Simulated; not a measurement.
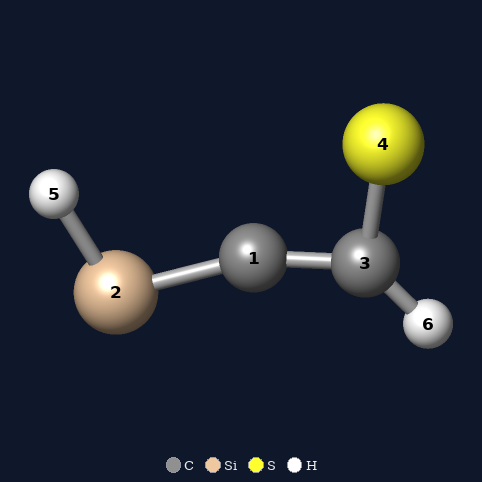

Atoms carry their numbers in the input. The geometry was computed by an optimisation with PBE-D4/def2-SVP. No frequency run is at hand to confirm it as a minimum.

**What is the geometry at Si2?**

Si2 has 2 neighbours (C1 at 1.76, H5 at 1.53 Å); the arrangement is bent.

**What is the geometry at C3?**

C3 has 3 neighbours (C1 at 1.35, S4 at 1.69, H6 at 1.11 Å); the arrangement is trigonal planar.

Timing: the calculation behind this (6 atoms in its input) took 15 s on 2 threads of Arm Neoverse V2. The host was shared, so the time is rough. The program was a development build.
